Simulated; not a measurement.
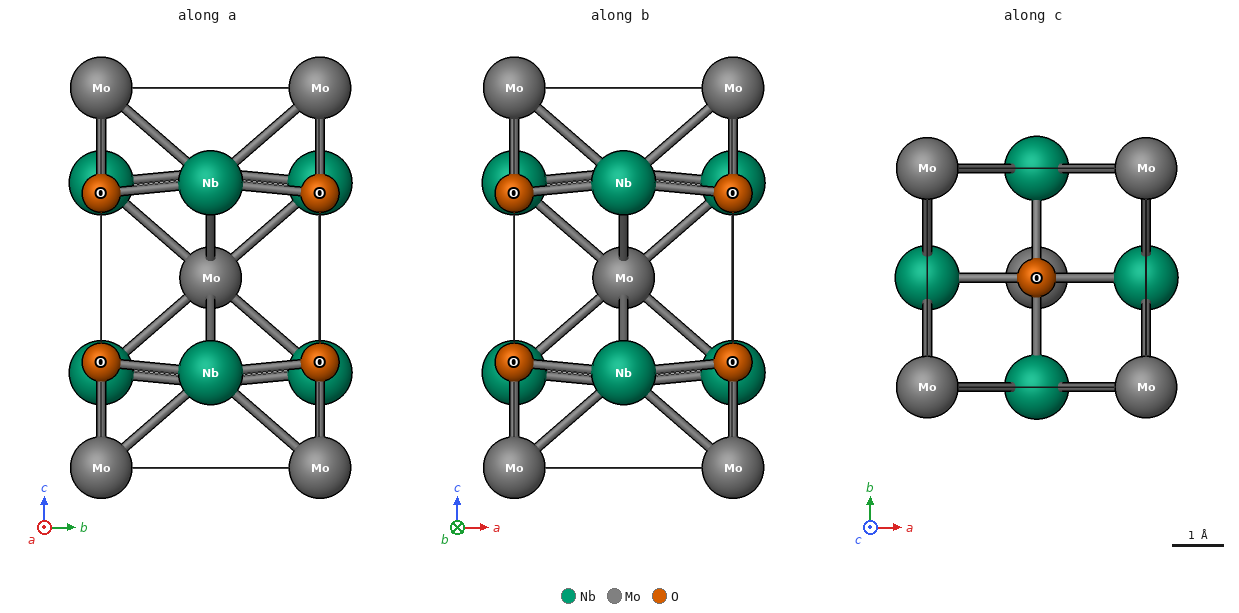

Crystal structure, ball-and-stick style, seen along the a axis, along the b axis and along the c axis. One conventional unit cell is outlined, and atoms on its boundary appear in each equivalent place.

The bonds drawn are Mo–Nb up to 2.93 Å, Mo–O up to 2.62 Å, Nb–O up to 2.73 Å (cut-off distances).

The composition is Nb2MoO2.

Q: What lies around O?

A: Four Nb and one Mo in a distorted square pyramidal arrangement (about 2.2 Å to Nb, 2.1 Å to Mo).

Q: What are the neighbours of Mo?

A: Each Mo has eight Nb and two O (about 2.9 Å to Nb, 2.1 Å to O). Some metal-metal contacts may not be counted.

Q: In how many dimensions do the bonds extend?

A: The bonds build a three-dimensional framework.

The structure comes from a textbook structure type filled with these elements (whether it is the usual form wasn't checked). The final geometry of a relaxation with the program, DFT PBE, scalar-relativistic, plane waves, PAW is shown.

Run time: the PBE cell relaxation behind this (5 atoms in its input) took 87 s (wall time) on one thread of Arm Neoverse V1, with a peak memory of 0.57 GiB. The host was shared with other jobs. The program was a development build.
